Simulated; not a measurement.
# Bridging oxygens in 57SiO₂–27Al₂O₃–16BaO (mol %) glass

A 57SiO₂–27Al₂O₃–16BaO (mol %) glass at 2.89 g/cm³. The cell comes from a melt at 4000 K, run with the pair potential of Pedone and co-workers (2006) and cooled to 300 K at 25 K/ps. After that the atoms were relaxed with PBE in the fixed cell. The density was set from the start. At this density PBE finds a pressure of −1.8 GPa: the cell would rather shrink.

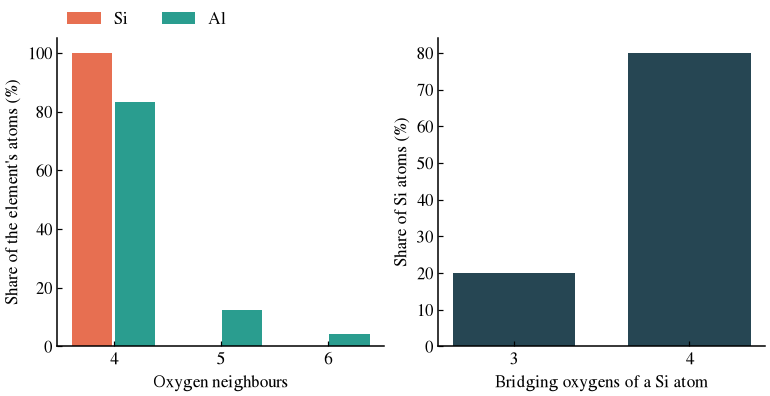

All 25 Si atoms have four oxygen neighbours. Of the 24 Al atoms 20 have four oxygen neighbours, 3 have five and 1 has six. Bonds to Ba aren't counted here. An oxygen bridges where it is bound to two or more Si or Al atoms: 88 of the 93 oxygens do, 5 hang on one such atom. On average a Si atom has 3.80 bridging oxygens. Of the 121 pairs of neighbouring units (each a Si or Al atom with its oxygens), 114 share a corner and 7 an edge.

Unless a measurement is named, the values are calculated.

Cost of the run (relaxation of atoms, PBE, Ba7Al24Si25O93, 149 atoms, k-mesh 1×1×1, cutoff 420 eV): 8.3 min of wall time on 8 threads of Arm Neoverse V1, shared host.
